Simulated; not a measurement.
## Single-point calculation of CHClFNSi

CHClFNSi, computed with PBE/def2-SVP, RKS.

The geometry was optimised with B3LYP/def2-SVP.

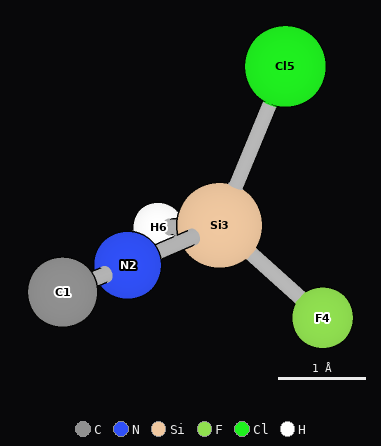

The structure as given in the input (ball-and-stick view, seen at a tilt; atoms are numbered from 1 in the order of the input).

## The input
```yaml
crystal:
  periodic: [false, false, false]
  atoms:
    - symbol: C
      position_ang: [0.526387, -1.721946, 0.709910]
    - symbol: N
      position_ang: [0.212775, -0.704665, 0.195119]
    - symbol: Si
      position_ang: [-0.290630, 0.768705, -0.574692]
    - symbol: F
      position_ang: [0.947369, 1.276251, -1.468315]
    - symbol: Cl
      position_ang: [-0.694787, 2.158762, 0.864993]
    - symbol: H
      position_ang: [-1.455113, 0.512193, -1.431415]
basis:
  gaussian:
    orbitals: def2-SVP
hamiltonian:
  xc: pbe
```

Run on 1 thread of Arm Neoverse V1, 24 GiB of memory available, shared host.

Launched with:
```bash
dft run run.yaml --threads 1 --pin off --max-ram 3480MiB --events-out events.jsonl --progress --plain --runs-dir runs
```

## Output
```
Functional definition: PBE
  name "PBE"
  parameter kappa = 0.804
  parameter beta = 0.06672455060314922
  exchange = pbe_x(kappa = kappa, mu = beta*pi^2/3)
  correlation = pbe_c(beta = beta)
927 factors; their error is unknown
mean field evaluation 1: about -25632.3452 eV, gradient 5.0e1 eV
mean field evaluation 2: about -25622.1772 eV, gradient 8.9e1 eV
mean field evaluation 4: about -25637.1988 eV, gradient 7.6e0 eV
mean field evaluation 8: about -25637.3287 eV, gradient 1.4e-1 eV
mean field evaluation 16: about -25637.2639 eV, gradient 3.8e-5 eV
mean field -25637.26385846 eV, -942.1520692369 hartree, gradient 3.8e-5 eV, S^2 0.000000; 0 other end points of the search recorded, 0 dependent functions left out
reference -25637.26388477 eV, -942.1520702038 hartree; 27, 27 occupied and 56, 56 virtual orbitals, 927 factors
Total energy: -25637.26388477 eV, -942.1520702038 hartree
```

## Summary

- outcome: converged
- total energy: −942.152070 hartree
- basis functions: 83
- SCF solution under orbital rotations: stable
- wall time: 1.7 s
- peak memory: 0.1 GiB
